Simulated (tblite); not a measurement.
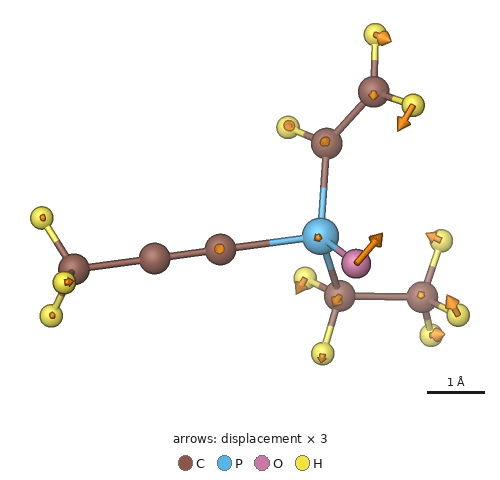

This is a relaxation of C7H11OP. The starting structure is drawn; orange arrows show the displacements, magnified 3 times. The two geometries are superimposed by the best rigid fit.

The picture is a ball-and-stick view, seen at a tilt.

Computed with tblite 0.8.0, GFN2-xTB geometry optimisation, gas phase. 

**Which element moves most?**

Oxygen: up to 0.28 Å, against 0.19 Å for hydrogen.

**Describe the change and its energy.**

The energy falls by 0.407 eV in 59 geometry steps. The atom that moves furthest after the best rigid fit is the O atom (0.28 Å). By element the largest moves are O 0.28 Å, H 0.19 Å, C 0.10 Å, P 0.05 Å. Among the contacts that change: C–P 1.746 → 1.814 Å, C–P 1.790 → 1.843 Å, O–P 1.512 → 1.466 Å, C–P 1.812 → 1.773 Å. Bond angles that change, for instance: O–P–C 102.9° → 114.8°, C–P–O 124.2° → 114.6°, C–C–P 124.6° → 118.9°. The run took 0.48 s on 1 thread of Arm Neoverse V1, on a shared host.
